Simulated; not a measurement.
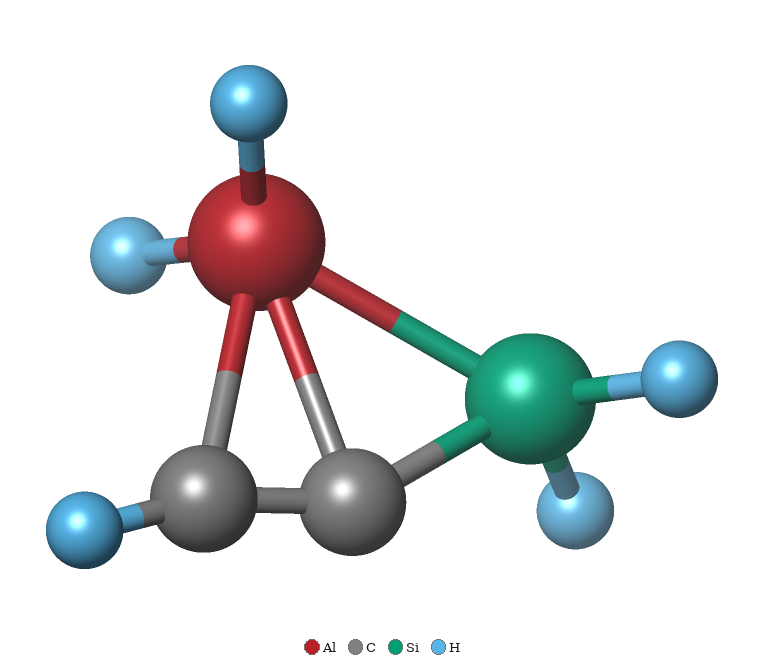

The geometry was computed by an optimisation with PBE0-D4/def2-TZVP. No frequency run is at hand to confirm it as a minimum. Method: RKS PBE0-D4/def2-TZVPP.

Predict the main results.

The species is C₂H₅AlSi.
- HOMO energy (Kohn–Sham orbital): −7.09 eV
- LUMO energy (Kohn–Sham orbital): −1.27 eV
- HOMO–LUMO gap: 5.83 eV
- dispersion correction: −16.9 kJ/mol

A run of the PBE0-D4/def2-TZVPP calculation behind this (9 atoms in its input) needed 3.3 s of wall time on 2 threads of Arm Neoverse V2. The host was shared, and the program was a development build.
